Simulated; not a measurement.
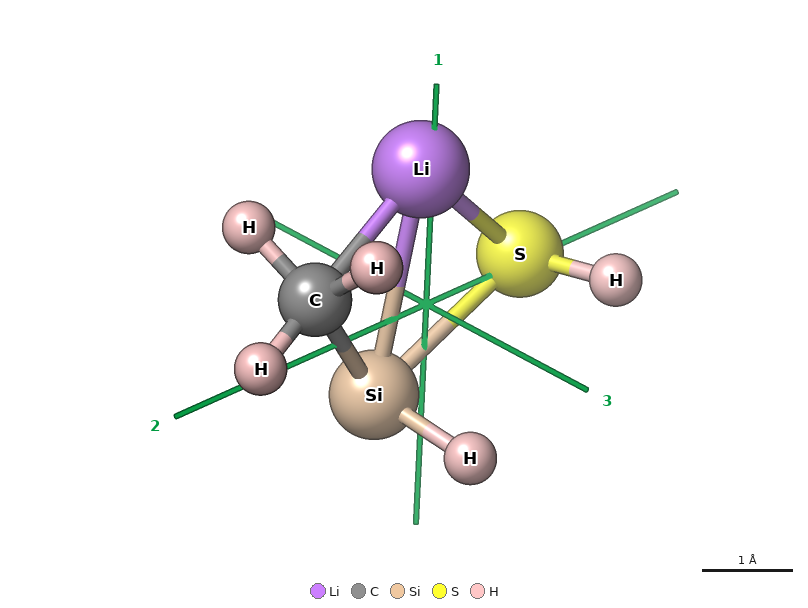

The three principal axes of inertia are drawn and numbered. Atoms fade into the background with distance from the viewer. The geometry was computed by an optimisation with PBE-D4/def2-SVP. No frequency run is at hand to confirm it as a minimum. Masses are those of the most abundant isotopes; constants are for the rigid equilibrium geometry.

**Which line is the a axis (least moment of inertia), which b and which c?**

a is line 2, b is line 1, c is line 3; the moments are 63.9, 150, 202 u Å².

**What kind of rotor is it, and what are its rotational constants in GHz?**

An asymmetric top (C1): A = 7.91, B = 3.37, C = 2.50 GHz. Ray's parameter κ is −0.68, nearer the prolate limit.

The run behind this (9 atoms in its input) took 25 s of wall time on 2 threads of Intel Xeon 6975P-C. The host was shared, so the time is rough. The program was a development build.
